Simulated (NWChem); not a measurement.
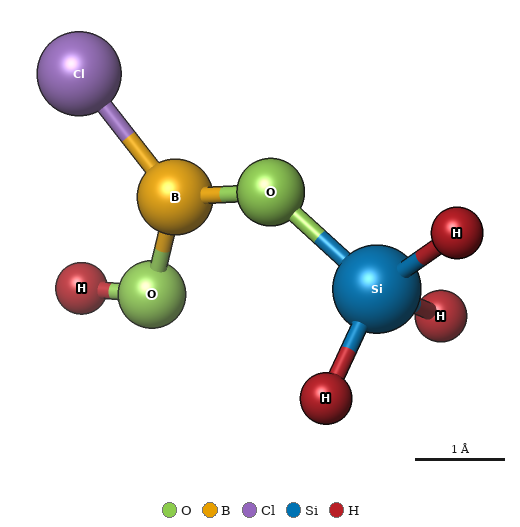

Figure 1. The structure (ball-and-stick view, seen at a tilt). Bond lengths as drawn: B–Cl 1.78 Å, B–O 1.34 to 1.36 Å, H–O 0.96 Å, H–Si 1.48 Å and O–Si 1.66 Å.

## BSiH$_{4}$ClO$_{2}$: property calculation (part 1 of 3)

- system: BSiH$_{4}$ClO$_{2}$
- method: r2SCAN0/MINI, RKS, dispersion D3(BJ) (NWChem 7.3.0)

The geometry comes from this level: PBE0-D4/def2-TZVP.

### Input file
```
START run
TITLE "BClH4O2Si r2SCAN0"
memory total 2200 mb
GEOMETRY units angstroms noautosym nocenter noautoz
  O       -1.488800       0.491100       0.723100
  B       -0.230000       0.993200       0.686000
  Cl       0.150700       2.510600       1.524900
  O        0.744500       0.354700       0.017900
  Si       0.741000      -1.054400      -0.858000
  H       -2.103900       1.027600       1.228100
  H        2.126200      -1.243000      -1.344100
  H       -0.193300      -0.936400      -2.003700
  H        0.342200      -2.189700       0.008800
END
BASIS spherical bse
  * library MINI
END
DFT
  xc r2scan0
  disp vdw 4
  grid coarse
  mulliken
END
PROPERTY
  dipole
  esp
  quadrupole
  octupole
  moldenfile
  molden_norm janpa
END
TASK dft property
```

Hardware: 1 thread of Intel Xeon (Granite Rapids), 16 GiB of memory available, shared host.

Command:
```bash
nwchem run.nw > run.out
```

### Log
```
Northwest Computational Chemistry Package (NWChem) 7.3.0
             --------------------------------------------------------

           Job information
           ---------------

    nwchem branch   = 7.3.0
    use scalapack   = T
    input           = run.nw
    prefix          = run.
    data base       = ./run.db
    status          = startup
    nproc           =        1

           Memory information
           ------------------

    heap     =     72089600 doubles =      550.0 Mbytes
    stack    =     72089597 doubles =      550.0 Mbytes
    global   =    144179200 doubles =     1100.0 Mbytes (distinct from heap & stack)
    total    =    288358397 doubles =     2200.0 Mbytes
    verify   = yes
    hardfail = no

           Directory information
           ---------------------

  0 permanent = .
  0 scratch   = .

                                NWChem Input Module
                                -------------------

                                 BClH4O2Si r2SCAN0
                                 -----------------

 Scaling coordinates for geometry "geometry" by  1.889725989
 (inverse scale =  0.529177249)

                             Geometry "geometry" -> ""
                             -------------------------

 Output coordinates in angstroms (scale by  1.889725989 to convert to a.u.)

  No.       Tag          Charge          X              Y              Z
 ---- ---------------- ---------- -------------- -------------- --------------
    1 O                    8.0000    -1.48880000     0.49110000     0.72310000
    2 B                    5.0000    -0.23000000     0.99320000     0.68600000
    3 Cl                  17.0000     0.15070000     2.51060000     1.52490000
    4 O                    8.0000     0.74450000     0.35470000     0.01790000
    5 Si                  14.0000     0.74100000    -1.05440000    -0.85800000
    6 H                    1.0000    -2.10390000     1.02760000     1.22810000
    7 H                    1.0000     2.12620000    -1.24300000    -1.34410000
    8 H                    1.0000    -0.19330000    -0.93640000    -2.00370000
    9 H                    1.0000     0.34220000    -2.18970000     0.00880000

      Atomic Mass
      -----------

      O                 15.994910
      B                 11.009310
      Cl                34.968850
      Si                27.976930
      H                  1.007825

 Effective nuclear repulsion energy (a.u.)     265.8389100979

            Nuclear Dipole moment (a.u.)
            ----------------------------
        X                 Y               Z
 ---------------- ---------------- ----------------
    11.3434581916    68.6150057823    39.9835783568

            XYZ format geometry
            -------------------
     9
 geometry
 O                    -1.48880000     0.49110000     0.72310000
 B                    -0.23000000     0.99320000     0.68600000
 Cl                    0.15070000     2.51060000     1.52490000
 O                     0.74450000     0.35470000     0.01790000
 Si                    0.74100000    -1.05440000    -0.85800000
 H                    -2.10390000     1.02760000     1.22810000
 H                     2.12620000    -1.24300000    -1.34410000
 H                    -0.19330000    -0.93640000    -2.00370000
 H                     0.34220000    -2.18970000     0.00880000

 ==============================================================================
                                internuclear distances
 ------------------------------------------------------------------------------
       center one      |      center two      | atomic units |  angstroms
 ------------------------------------------------------------------------------
    2 B                |   1 O                |     2.56200  |     1.35575
    3 Cl               |   2 B                |     3.35456  |     1.77516
    4 O                |   2 B                |     2.53793  |     1.34302
    5 Si               |   4 O                |     3.13534  |     1.65915
    6 H                |   1 O                |     1.81375  |     0.95979
    7 H                |   5 Si               |     2.79695  |     1.48008
    8 H                |   5 Si               |     2.80258  |     1.48306
    9 H                |   5 Si               |     2.80246  |     1.48300
 ------------------------------------------------------------------------------
                         number of included internuclear distances:          8
 ==============================================================================

 ==============================================================================
                                 internuclear angles
 ------------------------------------------------------------------------------
        center 1       |       center 2       |       center 3       |  degrees
 ------------------------------------------------------------------------------
    2 B                |   1 O                |   6 H                |   113.73
    1 O                |   2 B                |   3 Cl               |   120.18
    1 O                |   2 B                |   4 O                |   120.75
    3 Cl               |   2 B                |   4 O                |   119.07
    2 B                |   4 O                |   5 Si               |   131.67
    4 O                |   5 Si               |   7 H                |   106.24
    4 O                |   5 Si               |   8 H                |   109.97
    4 O                |   5 Si               |   9 H                |   110.01
    7 H                |   5 Si               |   8 H                |   110.24
    7 H                |   5 Si               |   9 H                |   110.25
    8 H                |   5 Si               |   9 H                |   110.06
 ------------------------------------------------------------------------------
                            number of included internuclear angles:         11
 ==============================================================================

 Summary of "ao basis" -> "" (spherical)
 ------------------------------------------------------------------------------
       Tag                 Description            Shells   Functions and Types
 ---------------- ------------------------------  ------  ---------------------
 *                            MINI                    on all atoms

                              NWChem Property Module
                              ----------------------

                                 BClH4O2Si r2SCAN0

  itol2e modified to match energy
  convergence criterion.

                                 NWChem DFT Module
                                 -----------------

                                 BClH4O2Si r2SCAN0

                      Basis "ao basis" -> "ao basis" (spherical)
                      -----
  [basis functions not shown]

 Summary of "ao basis" -> "ao basis" (spherical)
 ------------------------------------------------------------------------------
       Tag                 Description            Shells   Functions and Types
 ---------------- ------------------------------  ------  ---------------------
 O                            MINI                   3        5   2s1p
 B                            MINI                   3        5   2s1p
 Cl                           MINI                   5        9   3s2p
 Si                           MINI                   5        9   3s2p
 H                            MINI                   1        1   1s

 Summary of "ao basis" -> "ao basis" (spherical)
 ------------------------------------------------------------------------------
       Tag                 Description            Shells   Functions and Types
 ---------------- ------------------------------  ------  ---------------------
 O                            MINI                   3        5   2s1p
 B                            MINI                   3        5   2s1p
 Cl                           MINI                   5        9   3s2p
 Si                           MINI                   5        9   3s2p
 H                            MINI                   1        1   1s

  Caching 1-el integrals
  itol2e modified to match energy
  convergence criterion.

            General Information
            -------------------
          SCF calculation type: DFT
          Wavefunction type:  closed shell.
          No. of atoms     :     9
          No. of electrons :    56
           Alpha electrons :    28
            Beta electrons :    28
          Charge           :     0
          Spin multiplicity:     1
          Use of symmetry is: off; symmetry adaption is: off
          Maximum number of iterations:  50
          AO basis - number of functions:    37
                     number of shells:    23
          Convergence on energy requested:  1.00D-07
          Convergence on density requested:  1.00D-05
          Convergence on gradient requested:  5.00D-04

              XC Information
              --------------
                     r^2SCAN0 Method XC Functional
                     Hartree-Fock (Exact) Exchange  0.250
               r^2SCAN metaGGA Exchange Functional  0.750
                     r^2SCAN Correlation Potential  1.000

             Grid Information
             ----------------
          Grid used for XC integration:  fine
          Radial quadrature: Mura-Knowles
          Angular quadrature: Lebedev.
          Tag              B.-S. Rad. Rad. Pts. Rad. Cut. Ang. Pts.
          ---              ---------- --------- --------- ---------
          O                   0.60       70          11.0       590
          B                   0.85       70          11.0       590
          Cl                  1.00      123          13.0       770
          Si                  1.10      123          12.0       770
          H                   0.35       60          13.0       590
          Grid pruning is: on
          Number of quadrature shells:   696
          Spatial weights used:  Erf1

          Convergence Information
          -----------------------
          Convergence aids based upon iterative change in
          total energy or number of iterations.
          Levelshifting, if invoked, occurs when the
          HOMO/LUMO gap drops below (HL_TOL):  1.00D-02
          DIIS, if invoked, will attempt to extrapolate
          using up to (NFOCK): 10 stored Fock matrices.

                    Damping( 0%)  Levelshifting(0.5)       DIIS
                  --------------- ------------------- ---------------
          dE  on:    start            ASAP                start
          dE off:    2 iters         50 iters            50 iters

      Screening Tolerance Information
      -------------------------------
          Density screening/tol_rho:  1.00D-11
          AO Gaussian exp screening on grid/accAOfunc:  16
          CD Gaussian exp screening on grid/accCDfunc:  20
          XC Gaussian exp screening on grid/accXCfunc:  20
          Schwarz screening/accCoul:  1.00D-08

      Dispersion Parameters
      ---------------------

           DFT-D3BJ Model
          s6 scale factor  :        1.000000000000
          s8 scale factor  :        1.184600000000
          a1 parameter     :        0.453400000000
          a2 parameter     :        5.897200000000
              vdW contrib  :       -0.002296998646

      Superposition of Atomic Density Guess
      -------------------------------------

 Sum of atomic energies:        -919.60676098

      Non-variational initial energy
      ------------------------------

 Total energy =    -921.359602
 1-e energy   =   -1800.374040
 2-e energy   =     613.175528
 HOMO         =      -0.386319
 LUMO         =       0.124115

   Time after variat. SCF:      0.1

     ---------------------------------------------
      Total Density - Mulliken Population Analysis
     ---------------------------------------------

    Atom       Charge   Shell Charges
 -----------   ------   -------------------------------------------------------
    1 O    8     8.94   2.00  1.82  5.13
    2 B    5     3.75   1.99  0.66  1.10
    3 Cl  17    17.39   2.00  2.00  1.90  5.99  5.51
    4 O    8     9.05   2.00  1.81  5.24
    5 Si  14    12.96   2.00  2.00  1.15  5.96  1.86
    6 H    1     0.48   0.48
    7 H    1     1.14   1.14
    8 H    1     1.14   1.14
    9 H    1     1.14   1.14
   Time prior to 1st pass:      0.1

 Grid_pts file          = ./run.gridpts.0
 Record size in doubles =  12289        No. of grid_pts per rec  =   3070
 Max. records in memory =    193        Max. recs in file   = *********

           Memory utilization after 1st SCF pass:
           Heap Space remaining (MW):       36.16            36160752
          Stack Space remaining (MW):       72.09            72089148
```

The NWChem run behind this (9 atoms in its input) took 4.8 s of wall time on one thread of Intel Xeon 6975P-C (Granite Rapids). The machine was shared with other jobs, which can slow a run.
